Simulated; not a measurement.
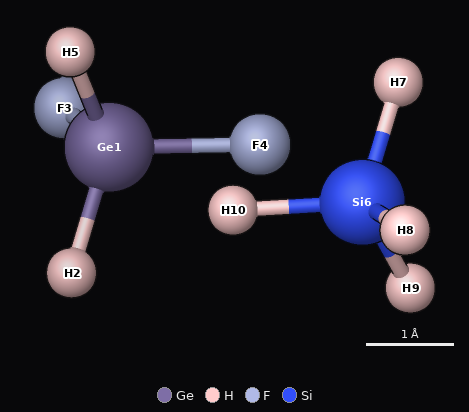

**Figure 1.** The starting structure (ball-and-stick view, seen at a tilt; atoms are numbered from 1 in the order of the input). Sticks mark near contacts. Bond lengths as drawn: F–Ge 1.75 to 1.76 Å, Ge–H 1.54 Å and H–Si 1.50 to 1.51 Å.

Run report: GeSiH₆F₂, nudged elastic band

System: GeSiH₆F₂.
Method: RKS PBE/def2-SVP.

It belongs to a series of runs on one base structure; here: band between the two ends. Figures and captions count atoms from 1; the log counts them from 0 in places.

### What the program printed
```
Engine: dft, aarch64-unknown-linux-gnu
Functional definition: PBE
  parameter kappa = 0.804
  parameter beta = 0.06672455060314922
  exchange = pbe_x(kappa = kappa, mu = beta*pi^2/3)
  correlation = pbe_c(beta = beta)
1191 factors; their error is unknown
mean field evaluation 1: about -69892.4589 eV, gradient 5.0e1 eV
mean field evaluation 2: about -69875.9615 eV, gradient 1.2e2 eV
mean field evaluation 4: about -69896.3984 eV, gradient 4.2e0 eV
mean field evaluation 8: about -69896.3330 eV, gradient 1.1e-1 eV
mean field -69896.33304428 eV, -2568.6428619410 hartree, gradient 3.1e-5 eV, S^2 0.000000; 0 other end points of the search recorded, 0 dependent functions left out
the calculation of the forces begins
reference -69896.33308484 eV, -2568.6428634318 hartree; 35, 35 occupied and 73, 73 virtual orbitals, 1191 factors
1191 factors; their error is unknown
mean field evaluation 16: about -69892.2757 eV, gradient 5.0e1 eV
mean field evaluation 32: about -69896.2866 eV, gradient 5.5e-5 eV
mean field -69896.28659955 eV, -2568.6411551288 hartree, gradient 5.5e-5 eV, S^2 0.000000; 0 other end points of the search recorded, 0 dependent functions left out
[... from here on the field's lines of each further geometry are left out, up to the last ...]
NEB iter   1: max|band force component| = 1.278e1 eV/Å  barrier→ = 4.9801 eV  barrier← = 4.9336 eV  Δτ_max = 0.2000 Å  (196 SCF iters)
NEB iter   2: max|band force component| = 5.444e0 eV/Å  barrier→ = 3.7222 eV  barrier← = 3.6757 eV  Δτ_max = 0.2000 Å  (165 SCF iters)
NEB iter   3: max|band force component| = 2.134e0 eV/Å  barrier→ = 2.9817 eV  barrier← = 2.9353 eV  Δτ_max = 0.2000 Å  (149 SCF iters)
NEB iter   4: max|band force component| = 7.926e-1 eV/Å  barrier→ = 2.8995 eV  barrier← = 2.8531 eV  Δτ_max = 0.2000 Å  (149 SCF iters)
NEB iter   5: max|band force component| = 2.346e-1 eV/Å  barrier→ = 2.8221 eV  barrier← = 2.7757 eV  CI = image 3  Δτ_max = 0.1991 Å  (147 SCF iters)
NEB iter   6: max|band force component| = 3.339e-1 eV/Å  barrier→ = 2.7753 eV  barrier← = 2.7288 eV  CI = image 3  Δτ_max = 0.1007 Å  (141 SCF iters)
NEB iter   7: max|band force component| = 3.627e-1 eV/Å  barrier→ = 2.7539 eV  barrier← = 2.7074 eV  CI = image 3  Δτ_max = 0.1010 Å  (139 SCF iters)
NEB iter   8: max|band force component| = 2.282e-1 eV/Å  barrier→ = 2.7358 eV  barrier← = 2.6894 eV  CI = image 3  Δτ_max = 0.2000 Å  (141 SCF iters)
NEB iter   9: max|band force component| = 2.165e-1 eV/Å  barrier→ = 2.7161 eV  barrier← = 2.6697 eV  CI = image 3  Δτ_max = 0.2000 Å  (141 SCF iters)
NEB iter  10: max|band force component| = 2.400e-1 eV/Å  barrier→ = 2.7093 eV  barrier← = 2.6629 eV  CI = image 3  Δτ_max = 0.0870 Å  (139 SCF iters)
NEB iter  11: max|band force component| = 1.776e-1 eV/Å  barrier→ = 2.7048 eV  barrier← = 2.6583 eV  CI = image 3  Δτ_max = 0.0609 Å  (141 SCF iters)
NEB iter  12: max|band force component| = 8.330e-2 eV/Å  barrier→ = 2.7022 eV  barrier← = 2.6558 eV  CI = image 3  Δτ_max = 0.0507 Å  (141 SCF iters)
NEB iter  13: max|band force component| = 5.875e-2 eV/Å  barrier→ = 2.7009 eV  barrier← = 2.6545 eV  CI = image 3  Δτ_max = 0.0364 Å  (144 SCF iters)
the calculation of the forces begins
reference -69896.27033948 eV, -2568.6405575822 hartree; 35, 35 occupied and 73, 73 virtual orbitals, 1191 factors
1191 factors; their error is unknown
mean field -69893.63310505 eV, -2568.5436410045 hartree, gradient 1.5e-5 eV, S^2 0.000000; 1 other end points of the search recorded, 0 dependent functions left out
the calculation of the forces begins
reference -69893.63314100 eV, -2568.5436423258 hartree; 35, 35 occupied and 73, 73 virtual orbitals, 1191 factors
NEB iter  14: max|band force component| = 4.300e-2 eV/Å  barrier→ = 2.6999 eV  barrier← = 2.6535 eV  CI = image 3  Δτ_max = 0.0000 Å  (274 SCF iters)
```

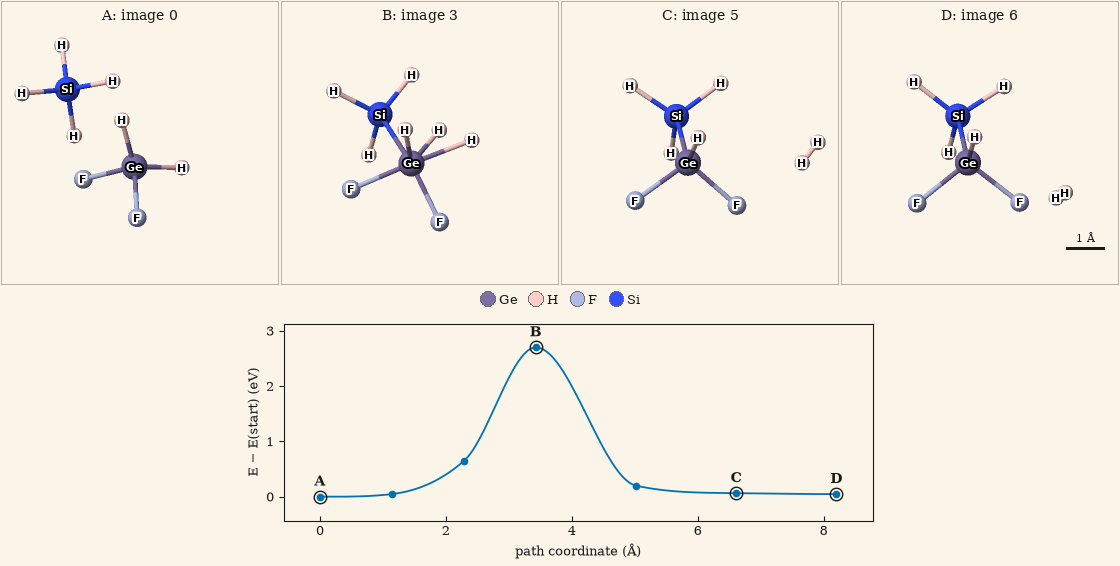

**Figure 2.** Images of the last band (counted from 0; ball-and-stick, seen at a tilt) above the energy along the path; the line is a cubic interpolation that uses the forces. The highest image is number 3, 2.700 eV above the start and 2.653 eV above the end (the climbing image); the end lies 0.046 eV above the start. The path is 8.20 Å long. The band converged in 14 iterations.

```
Total energy: -69893.63314100 eV, -2568.5436423258 hartree
Atom 0 at    -0.149280    -0.151365     0.012291 Å, force     0.003813     0.010455    -0.005528 eV/Å
Atom 1 at     0.349778    -0.641964     1.651685 Å, force    -0.002793    -0.007142    -0.009528 eV/Å
Atom 2 at     1.235251     0.925379     0.035355 Å, force     0.004631     0.008850     0.003063 eV/Å
Atom 3 at    -1.029651     0.832079    -1.207325 Å, force     0.005049    -0.011533     0.014796 eV/Å
Atom 4 at    -0.044376    -1.572718    -0.552038 Å, force    -0.004084    -0.005743    -0.009333 eV/Å
Atom 5 at    -2.595432     0.194222     1.047192 Å, force     0.007666     0.005682     0.002991 eV/Å
Atom 6 at    -3.421486    -0.465366    -0.016249 Å, force    -0.004229    -0.009192    -0.002780 eV/Å
Atom 7 at    -2.969550    -0.385963     2.391035 Å, force    -0.005725     0.002023     0.006221 eV/Å
Atom 8 at    -2.778032     1.681269     1.076230 Å, force     0.000334     0.000411    -0.004879 eV/Å
Atom 9 at    -0.799125    -0.270374     1.548224 Å, force    -0.004659     0.006191     0.004979 eV/Å
Dipole moment:    -0.263487    -0.425214     0.274264 e Å
this run last wrote the band of iteration 14 to [file]
```

### The last band as extended XYZ (Å, eV, eV/Å)
```
10
Properties=species:S:1:pos:R:3:forces:R:3 image=0 energy=-69896.33304
Ge    0.6958   -0.0975   -0.0973   -0.0112   0.0045   0.0025
H     1.1597    0.4791    1.2564   -0.0014  -0.0022  -0.0045
F     1.8923    0.3287   -1.2982   -0.0001   0.0008   0.0002
F    -0.7505    0.7725   -0.5840    0.0119  -0.0069   0.0016
H     0.4076   -1.6068   -0.2341    0.0005   0.0041   0.0001
Si   -3.1222    0.0621    1.3781   -0.0006  -0.0013  -0.0039
H    -3.4955   -0.4064    0.0029    0.0012   0.0014   0.0044
H    -4.2051   -0.3252    2.3479    0.0035   0.0006   0.0000
H    -2.9386    1.5504    1.4035    0.0000  -0.0016   0.0002
H    -1.8456   -0.6117    1.8112   -0.0036   0.0006  -0.0005
10
Properties=species:S:1:pos:R:3:forces:R:3 image=1 energy=-69896.28635
Ge    0.5354   -0.1706   -0.0962    0.0178   0.0386  -0.0429
H     0.6847    0.0797    1.4165    0.0196   0.0435  -0.0175
F     1.8876    0.6151   -0.8758    0.0460  -0.0440  -0.0507
F    -0.8576    0.7063   -0.7179    0.0414  -0.0081   0.0444
H     0.4166   -1.6190   -0.6149    0.0360   0.0040  -0.0103
Si   -2.9807    0.1187    1.3605   -0.0162  -0.0126   0.0302
H    -3.5247   -0.5750    0.1473   -0.0201   0.0031  -0.0008
H    -3.8545   -0.1683    2.5484   -0.0716   0.0056  -0.0020
H    -2.8885    1.5980    1.1385   -0.0041  -0.0036   0.0213
H    -1.6202   -0.4398    1.6801   -0.0489  -0.0265   0.0283
10
Properties=species:S:1:pos:R:3:forces:R:3 image=2 energy=-69895.68867
Ge    0.2518   -0.2309   -0.0004    0.3797  -0.0378  -0.0415
H     0.4971   -0.3654    1.5272    0.1087   0.2019  -0.1394
F     1.5750    0.8304   -0.4154    0.3373  -0.0927  -0.3399
F    -1.0128    0.6920   -0.8464    0.0528  -0.0634   0.4219
H     0.1400   -1.6132   -0.6798    0.1801   0.0124  -0.1844
Si   -2.7614    0.1869    1.2361   -0.1205  -0.0206   0.1669
H    -3.4067   -0.5363    0.0941    0.0068  -0.0272   0.0412
H    -3.3348   -0.2501    2.5458   -0.3776   0.0491   0.1069
H    -2.8216    1.6732    1.0672   -0.0342  -0.0088   0.0540
H    -1.3285   -0.2414    1.4579   -0.5330  -0.0129  -0.0857
10
Properties=species:S:1:pos:R:3:forces:R:3 image=3 energy=-69893.63311
Ge   -0.1493   -0.1514    0.0123    0.0038   0.0105  -0.0055
H     0.3498   -0.6420    1.6517   -0.0028  -0.0071  -0.0095
F     1.2353    0.9254    0.0354    0.0046   0.0089   0.0031
F    -1.0297    0.8321   -1.2073    0.0050  -0.0115   0.0148
H    -0.0444   -1.5727   -0.5520   -0.0041  -0.0057  -0.0093
Si   -2.5954    0.1942    1.0472    0.0077   0.0057   0.0030
H    -3.4215   -0.4654   -0.0162   -0.0042  -0.0092  -0.0028
H    -2.9695   -0.3860    2.3910   -0.0057   0.0020   0.0062
H    -2.7780    1.6813    1.0762    0.0003   0.0004  -0.0049
H    -0.7991   -0.2704    1.5482   -0.0047   0.0062   0.0050
10
Properties=species:S:1:pos:R:3:forces:R:3 image=4 energy=-69896.13321
Ge   -0.5178   -0.0218   -0.2828   -0.0710   0.0471  -0.0815
H     0.4389   -0.4839    2.1834    0.0115   0.0074   0.0895
F     0.8134    0.9834    0.2855   -0.0920  -0.0156   0.0413
F    -0.8687    0.6867   -1.8552    0.0258  -0.0301  -0.1038
H     0.0877   -1.4331   -0.5202    0.0050   0.0261  -0.0160
Si   -2.6353    0.2518    0.8275    0.0008   0.0226  -0.0299
H    -3.6164   -0.4127   -0.0954   -0.0485   0.0303  -0.0023
H    -2.7096   -0.4003    2.1809    0.0628   0.0064  -0.0362
H    -2.9220    1.7192    0.9445   -0.0146   0.0143  -0.0093
H    -0.2721   -0.7442    2.3183    0.1204  -0.1085   0.1482
10
Properties=species:S:1:pos:R:3:forces:R:3 image=5 energy=-69896.27030
Ge   -0.6147   -0.1909   -0.5516    0.0098   0.0164   0.0004
H     0.3659    0.1093    2.6501    0.0057   0.0042   0.0000
F     0.6645    0.6266    0.3507   -0.0206  -0.0148  -0.0150
F    -0.7149    0.7099   -2.0584    0.0057  -0.0012   0.0105
H    -0.0528   -1.5917   -0.9161   -0.0037  -0.0028  -0.0065
Si   -2.6809    0.1214    0.6295    0.0061  -0.0048  -0.0017
H    -3.8000   -0.3879   -0.2326   -0.0067  -0.0010  -0.0054
H    -2.6319   -0.6449    1.9194   -0.0006  -0.0029  -0.0021
H    -2.8422    1.5899    0.8895    0.0011   0.0024   0.0018
H     0.1051   -0.1965    3.3059    0.0032   0.0046   0.0181
10
Properties=species:S:1:pos:R:3:forces:R:3 image=6 energy=-69896.28660
Ge   -0.5997   -0.3661   -0.6154    0.0083   0.0029  -0.0025
H     0.1643    0.5728    2.6341    0.0070  -0.0039  -0.0147
F     0.7858   -0.0920    0.4436   -0.0020  -0.0004  -0.0036
F    -0.4859    0.9195   -1.8088    0.0004  -0.0002   0.0013
H    -0.3026   -1.6908   -1.3695    0.0021  -0.0008   0.0041
Si   -2.6029   -0.0350    0.6629   -0.0072   0.0015   0.0017
H    -3.7789   -0.2826   -0.2388   -0.0026  -0.0003  -0.0022
H    -2.6135   -1.0129    1.8021   -0.0025  -0.0010   0.0019
H    -2.6141    1.3773    1.1662    0.0010  -0.0010   0.0019
H    -0.1544    0.7551    3.3100   -0.0045   0.0031   0.0121
```

The run was set up as follows.

### Input file
```yaml
crystal:
  periodic: [false, false, false]
  atoms:
    - { symbol: Ge, position_ang: [0.695846, -0.097514, -0.097284] }
    - { symbol: H, position_ang: [1.15969, 0.479122, 1.256419] }
    - { symbol: F, position_ang: [1.892338, 0.328726, -1.298197] }
    - { symbol: F, position_ang: [-0.750463, 0.772455, -0.584025] }
    - { symbol: H, position_ang: [0.407561, -1.606837, -0.234133] }
    - { symbol: Si, position_ang: [-3.122194, 0.062091, 1.378149] }
    - { symbol: H, position_ang: [-3.495452, -0.406367, 0.002855] }
    - { symbol: H, position_ang: [-4.205105, -0.325155, 2.347938] }
    - { symbol: H, position_ang: [-2.938564, 1.550351, 1.403503] }
    - { symbol: H, position_ang: [-1.845559, -0.611672, 1.811175] }
basis:
  gaussian: { orbitals: def2-SVP }
hamiltonian:
  xc: pbe
neb:
  order_check: false
  images: 5
  f_tol: 0.05
  max_iterations: 60
  final_atoms:
    - { symbol: Ge, position_ang: [-0.59967444, -0.36613177, -0.61542545] }
    - { symbol: H, position_ang: [0.16430686, 0.57278233, 2.63413738] }
    - { symbol: F, position_ang: [0.7857708, -0.09198688, 0.44357004] }
    - { symbol: F, position_ang: [-0.48588669, 0.91954447, -1.80879967] }
    - { symbol: H, position_ang: [-0.30259685, -1.69084934, -1.36950476] }
    - { symbol: Si, position_ang: [-2.6028826, -0.0350416, 0.66294217] }
    - { symbol: H, position_ang: [-3.77891282, -0.28259934, -0.23878718] }
    - { symbol: H, position_ang: [-2.61351606, -1.01290487, 1.80207384] }
    - { symbol: H, position_ang: [-2.61406786, 1.37729489, 1.16617894] }
    - { symbol: H, position_ang: [-0.15444234, 0.75509211, 3.31001468] }
  initial_path:
    images:
      - { positions_ang: [[0.695846, -0.097514, -0.097284], [1.15969, 0.479122, 1.256419], [1.892338, 0.328726, -1.298197], [-0.750463, 0.772455, -0.584025], [0.407561, -1.606837, -0.234133], [-3.122194, 0.062091, 1.378149], [-3.495452, -0.406367, 0.002855], [-4.205105, -0.325155, 2.347938], [-2.938564, 1.550351, 1.403503], [-1.845559, -0.611672, 1.811175]] }
      - { positions_ang: [[0.46121251, -0.06871497, -0.07011656], [0.77850987, 0.30930873, 1.4656017], [1.78446903, 0.20989921, -1.06396904], [-0.76259914, 0.97375819, -0.57311988], [0.01755525, -1.49130433, -0.33444311], [-2.90606514, 0.04916563, 1.19846283], [-3.426227, -0.5595063, 0.0069919], [-3.64166283, -0.35925231, 2.30767222], [-2.95913571, 1.49438114, 1.18690896], [-1.54795884, -0.41253501, 1.86241099]] }
      - { positions_ang: [[0.22657903, -0.03991593, -0.04294913], [0.39732974, 0.13949547, 1.6747844], [1.67660006, 0.09107243, -0.82974108], [-0.77473528, 1.17506138, -0.56221476], [-0.3724505, -1.37577166, -0.43475322], [-2.68993628, 0.03624027, 1.01877665], [-3.35700201, -0.71264559, 0.0111288], [-3.07822066, -0.39334961, 2.26740643], [-2.97970742, 1.43841129, 0.97031492], [-1.25035868, -0.21339803, 1.91364698]] }
      - { positions_ang: [[-0.00805446, -0.0111169, -0.01578169], [0.01614961, -0.0303178, 1.8839671], [1.56873109, -0.02775436, -0.59551312], [-0.78687141, 1.37636457, -0.55130964], [-0.76245624, -1.260239, -0.53506334], [-2.47380742, 0.0233149, 0.83909048], [-3.28777701, -0.86578489, 0.0152657], [-2.51477849, -0.42744692, 2.22714065], [-3.00027913, 1.38244143, 0.75372089], [-0.95275852, -0.01426104, 1.96488297]] }
      - { positions_ang: [[-0.20526112, -0.12945519, -0.21566295], [0.06553536, 0.17071558, 2.13402386], [1.30774432, -0.0491652, -0.24915207], [-0.68654317, 1.22409121, -0.97047298], [-0.60916978, -1.40377578, -0.81321048], [-2.51683248, 0.00386273, 0.78037438], [-3.45148895, -0.67138971, -0.06941859], [-2.54769101, -0.62259957, 2.08545171], [-2.87154204, 1.38072592, 0.8912069], [-0.68665313, 0.24219001, 2.41326021]] }
      - { positions_ang: [[-0.40246778, -0.24779348, -0.4155442], [0.11492111, 0.37174895, 2.38408062], [1.04675756, -0.07057604, 0.09720898], [-0.58621493, 1.07181784, -1.38963632], [-0.45588331, -1.54731256, -1.09135762], [-2.55985754, -0.01558943, 0.72165828], [-3.61520089, -0.47699453, -0.15410289], [-2.58060354, -0.81775222, 1.94376278], [-2.74280495, 1.3790104, 1.02869292], [-0.42054773, 0.49864106, 2.86163745]] }
      - { positions_ang: [[-0.59967444, -0.36613177, -0.61542545], [0.16430686, 0.57278233, 2.63413738], [0.7857708, -0.09198688, 0.44357004], [-0.48588669, 0.91954447, -1.80879967], [-0.30259685, -1.69084934, -1.36950476], [-2.6028826, -0.0350416, 0.66294217], [-3.77891282, -0.28259934, -0.23878718], [-2.61351606, -1.01290487, 1.80207384], [-2.61406786, 1.37729489, 1.16617894], [-0.15444234, 0.75509211, 3.31001468]] }
```

Command:
```bash
dft run input.yaml --threads 4 --pin off --max-ram 5120MiB --backend cpu --events-out ev --progress --plain --runs-dir out
```

### Summary

```csv
quantity,value
outcome,converged
"highest image above the start",2.700 eV
"highest image above the end",2.654 eV
hardware,"4 threads of Arm Neoverse V1, 24 GiB of memory available, shared host"
wall time,78 s (CPU time 4.8 min)
peak memory,0.16 GiB
```

### Notes

Whether the highest image is a saddle point, and of what order, was not checked.
